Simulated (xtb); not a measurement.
Run report: CH7ClSSi2, energy and gradient calculation

System: CH7ClSSi2.
Method: GFN2-xTB (xtb 6.7.1).

The geometry comes from this level: PBE0-D4/def2-TZVP.

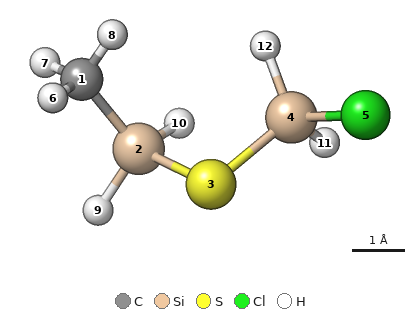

Fig. 1: The structure (ball-and-stick view, seen at a tilt; atoms are numbered from 1 in the order of the input). Bond lengths as drawn: Cl–Si 2.05 Å, C–H 1.09 Å, C–Si 1.86 Å, H–Si 1.48 to 1.49 Å and S–Si 2.12 to 2.15 Å.

### Input (mol.coord)
```
$coord
     -3.762255741517     -0.734347572030      0.377189334475  c
     -0.706568597998     -1.942449483503     -0.876266003989  si
      2.291292926109     -1.529733297885      1.837947628811  s
      3.543614428898      1.984590376082      0.374354745288  si
      5.888008659109      3.617124775146      2.990113646995  cl
     -4.291190083800     -1.747807692666      2.094950381760  h
     -5.263832120145     -0.985870119217     -1.019885189461  h
     -3.619959364333      1.274053353223      0.829022850873  h
     -0.853778263106     -4.676505240611     -1.482490144769  h
      0.044786509154     -0.530068177958     -3.194959958905  h
      5.002482997109      1.658234674359     -1.988936746169  h
      1.383279523226      3.716713341914     -0.055557948064  h
$end
```

Hardware: 1 thread of Intel Xeon @ 2.50GHz (Skylake/Cascade Lake), 176 GiB of memory available, shared host.

Launch command:
```bash
xtb mol.coord --grad --chrg 0 > xtb.out
```

### The program's output
```
* xtb version 6.7.1
   ID    Z sym.   atoms
    1    6 c      1
    2   14 si     2, 4
    3   16 s      3
    4   17 cl     5
    5    1 h      6-12

           -------------------------------------------------
          |                Calculation Setup                |
           -------------------------------------------------

          program call               : xtb mol.coord --grad --chrg 0
          coordinate file            : mol.coord
          omp threads                :                     1

           -------------------------------------------------
          |                 G F N 2 - x T B                 |
           -------------------------------------------------

      * Hamiltonian:
        H0-scaling (s, p, d)           1.850000    2.230000    2.230000
        zeta-weighting                 0.500000
      * Dispersion:
        s8                             2.700000
        a1                             0.520000
        a2                             5.000000
        s9                             5.000000
      * Repulsion:
        kExp                           1.500000    1.000000
        rExp                           1.000000
      * Coulomb:
        alpha                          2.000000
        third order                    shell-resolved
        anisotropic                    true
        a3                             3.000000
        a5                             4.000000
        cn-shift                       1.200000
        cn-exp                         4.000000
        max-rad                        5.000000

          ...................................................
          :                      SETUP                      :
          :.................................................:
          :  # basis functions                  51          :
          :  # atomic orbitals                  47          :
          :  # shells                           21          :
          :  # electrons                        32          :
          :  max. iterations                   250          :
          :  Hamiltonian                  GFN2-xTB          :
          :  restarted?                      false          :
          :  GBSA solvation                  false          :
          :  PC potential                    false          :
          :  electronic temp.          300.0000000     K    :
          :  accuracy                    1.0000000          :
          :  -> integral cutoff          0.2500000E+02      :
          :  -> integral neglect         0.1000000E-07      :
          :  -> SCF convergence          0.1000000E-05 Eh   :
          :  -> wf. convergence          0.1000000E-03 e    :
          :  Broyden damping             0.4000000          :
          :  net charge                          0          :
          :  unpaired electrons                  0          :
          ...................................................

 iter      E             dE          RMSdq      gap      omega  full diag
   1    -16.9416019 -0.169416E+02  0.880E+00    6.21       0.0  T
   2    -17.1461573 -0.204555E+00  0.282E+00    4.30       1.0  T
   3    -17.1609899 -0.148327E-01  0.307E+00    5.15       1.0  T
   4    -17.1751734 -0.141834E-01  0.120E+00    4.68       1.0  T
   5    -17.1751357  0.376429E-04  0.862E-01    4.79       1.0  T
   6    -17.1753713 -0.235628E-03  0.422E-01    4.71       1.0  T
   7    -17.1757665 -0.395180E-03  0.132E-01    4.69       1.0  T
   8    -17.1757736 -0.707173E-05  0.485E-02    4.69       1.0  T
   9    -17.1757766 -0.301994E-05  0.286E-02    4.69       1.0  T
  10    -17.1757772 -0.594779E-06  0.118E-02    4.69       2.4  T
  11    -17.1757776 -0.355023E-06  0.554E-03    4.70       5.2  T
  12    -17.1757776 -0.332930E-07  0.418E-03    4.70       6.9  T
  13    -17.1757777 -0.576738E-07  0.226E-03    4.70      12.8  T
  14    -17.1757777 -0.201053E-07  0.113E-03    4.70      25.6  T
  15    -17.1757777 -0.329148E-08  0.879E-04    4.70      32.8  T
  16    -17.1757777 -0.483125E-08  0.326E-04    4.70      88.5  T

   *** convergence criteria satisfied after 16 iterations ***

         #    Occupation            Energy/Eh            Energy/eV
      -------------------------------------------------------------
         1        2.0000           -1.0563118             -28.7437
       ...           ...                  ...                  ...
        10        2.0000           -0.4554576             -12.3936
        11        2.0000           -0.4432911             -12.0626
        12        2.0000           -0.4399024             -11.9704
        13        2.0000           -0.4304842             -11.7141
        14        2.0000           -0.4245172             -11.5517
        15        2.0000           -0.4171318             -11.3507
        16        2.0000           -0.3835980             -10.4382 (HOMO)
        17                         -0.2110009              -5.7416 (LUMO)
        18                         -0.2068936              -5.6299
        19                         -0.2047839              -5.5725
        20                         -0.1887983              -5.1375
        21                         -0.1778975              -4.8408
       ...                                ...                  ...
        47                          0.7698612              20.9490
      -------------------------------------------------------------
                  HL-Gap            0.1725972 Eh            4.6966 eV
             Fermi-level           -0.2972995 Eh           -8.0899 eV

 SCC (total)                   0 d,  0 h,  0 min,  0.018 sec
 SCC setup                      ...        0 min,  0.000 sec (  0.584%)
 Dispersion                     ...        0 min,  0.000 sec (  0.284%)
 classical contributions        ...        0 min,  0.000 sec (  0.113%)
 integral evaluation            ...        0 min,  0.002 sec ( 13.143%)
 iterations                     ...        0 min,  0.010 sec ( 58.054%)
 molecular gradient             ...        0 min,  0.005 sec ( 26.951%)
 printout                       ...        0 min,  0.000 sec (  0.803%)

         :::::::::::::::::::::::::::::::::::::::::::::::::::::
         ::                     SUMMARY                     ::
         :::::::::::::::::::::::::::::::::::::::::::::::::::::
         :: total energy             -17.056224073328 Eh    ::
         :: gradient norm              0.043193966726 Eh/a0 ::
         :: HOMO-LUMO gap              4.696608026273 eV    ::
         ::.................................................::
         :: SCC energy               -17.175763461564 Eh    ::
         :: -> isotropic ES            0.043204257265 Eh    ::
         :: -> anisotropic ES          0.001490496973 Eh    ::
         :: -> anisotropic XC          0.003123801119 Eh    ::
         :: -> dispersion             -0.010109332349 Eh    ::
         :: repulsion energy           0.119539388236 Eh    ::
         :: add. restraining           0.000000000000 Eh    ::
         :: total charge              -0.000000000000 e     ::
         :::::::::::::::::::::::::::::::::::::::::::::::::::::

           -------------------------------------------------
          |                Property Printout                |
           -------------------------------------------------

    * Orbital Energies and Occupations

         #    Occupation            Energy/Eh            Energy/eV
      -------------------------------------------------------------
         1        2.0000           -1.0563118             -28.7437
       ...           ...                  ...                  ...
         4        2.0000           -0.6643644             -18.0783
         5        2.0000           -0.5817137             -15.8292
         6        2.0000           -0.4919724             -13.3872
         7        2.0000           -0.4904487             -13.3458
         8        2.0000           -0.4672379             -12.7142
         9        2.0000           -0.4645933             -12.6422
        10        2.0000           -0.4554576             -12.3936
        11        2.0000           -0.4432911             -12.0626
        12        2.0000           -0.4399024             -11.9704
        13        2.0000           -0.4304842             -11.7141
        14        2.0000           -0.4245172             -11.5517
        15        2.0000           -0.4171318             -11.3507
        16        2.0000           -0.3835980             -10.4382 (HOMO)
        17                         -0.2110009              -5.7416 (LUMO)
        18                         -0.2068936              -5.6299
        19                         -0.2047839              -5.5725
        20                         -0.1887983              -5.1375
        21                         -0.1778975              -4.8408
        22                         -0.1713840              -4.6636
        23                         -0.1078545              -2.9349
        24                         -0.0805783              -2.1926
        25                         -0.0748502              -2.0368
        26                         -0.0593387              -1.6147
        27                         -0.0498931              -1.3577
       ...                                ...                  ...
        47                          0.7698612              20.9490
      -------------------------------------------------------------
                  HL-Gap            0.1725972 Eh            4.6966 eV
             Fermi-level           -0.2972995 Eh           -8.0899 eV

     #   Z          covCN         q      C6AA      α(0)
     1   6 c        3.652    -0.201    24.830     7.156
     2  14 si       3.659     0.502    97.406    18.918
     3  16 s        1.754    -0.414   159.360    21.248
     4  14 si       3.589     0.523    97.705    18.995
     5  17 cl       0.805    -0.252   107.025    15.826
     6   1 h        0.924     0.056     2.242     2.341
     7   1 h        0.924     0.038     2.478     2.462
     8   1 h        0.924     0.048     2.340     2.392
     9   1 h        0.912    -0.067     4.542     3.334
    10   1 h        0.910    -0.100     5.558     3.688
    11   1 h        0.913    -0.063     4.417     3.287
    12   1 h        0.912    -0.071     4.646     3.372

 Mol. C6AA /au·bohr⁶  :       3686.975099
 Mol. C8AA /au·bohr⁸  :     154592.169795
 Mol. α(0) /au        :        103.018476

Wiberg/Mayer (AO) data.
largest (>0.10) Wiberg bond orders for each atom

 ---------------------------------------------------------------------------
     #   Z sym  total        # sym  WBO       # sym  WBO       # sym  WBO
 ---------------------------------------------------------------------------
     1   6 c    3.986 --     7 h    0.989     8 h    0.977     6 h    0.977
                             2 si   0.936
     2  14 si   3.653 --     1 c    0.936     9 h    0.883    10 h    0.881
                             3 s    0.880
     3  16 s    2.169 --     4 si   1.040     2 si   0.880
     4  14 si   3.904 --     5 cl   1.084     3 s    1.040    11 h    0.874
                            12 h    0.873
     5  17 cl   1.194 --     4 si   1.084
     6   1 h    0.997 --     1 c    0.977
     7   1 h    0.999 --     1 c    0.989
     8   1 h    0.998 --     1 c    0.977
     9   1 h    0.995 --     2 si   0.883
    10   1 h    0.990 --     2 si   0.881
    11   1 h    0.996 --     4 si   0.874
    12   1 h    0.995 --     4 si   0.873
 ---------------------------------------------------------------------------

Topologies differ in total number of bonds
Writing topology from bond orders to xtbtopo.mol

molecular dipole:
                 x           y           z       tot (Debye)
 q only:       -1.150      -0.140      -1.166
   full:       -1.164       0.197      -1.097       4.097
molecular quadrupole (traceless):
                xx          xy          yy          xz          yz          zz
 q only:       -2.411      -1.276       2.356      -7.162      -1.185       0.056
  q+dip:       -0.981      -1.811       1.141      -8.798      -0.876      -0.161
   full:       -0.110      -0.278       0.897      -7.249      -0.470      -0.787

           -------------------------------------------------
          | TOTAL ENERGY              -17.056224073328 Eh   |
          | GRADIENT NORM               0.043193966726 Eh/α |
          | HOMO-LUMO GAP               4.696608026273 eV   |
           -------------------------------------------------

------------------------------------------------------------------------
------------------------------------------------------------------------
 total:
 *  cpu-time:     0 d,  0 h,  0 min,  0.029 sec
 * ratio c/w:     1.000 speedup
 SCF:
 *  cpu-time:     0 d,  0 h,  0 min,  0.018 sec
 * ratio c/w:     1.000 speedup
```

### Standard error
```
normal termination of xtb
```

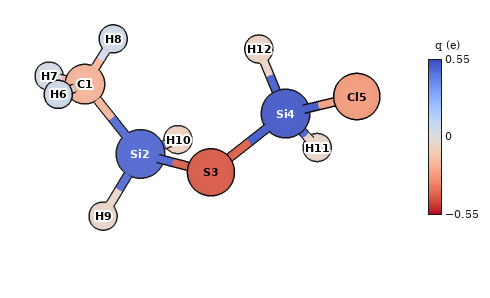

Fig. 2: Mulliken charges, as the colour of each atom (ball-and-stick view, seen at a tilt; atoms are numbered from 1 in the order of the input). By element: C −0.20, Si +0.50 to +0.52, S −0.41, Cl −0.25 and H −0.10 to +0.06 e.

### Results in brief

| quantity | value |
| --- | --- |
| outcome | converged |
| electrons treated | 32 |
| total energy | −17.056224 hartree |
| dispersion energy | −0.010109 hartree |
| basis functions | 51 |
| largest force | 1.358 eV/Å |
| HOMO | −10.44 eV |
| LUMO | −5.74 eV |
| dipole moment | 4.10 D |
| peak memory | 0.071 GiB |
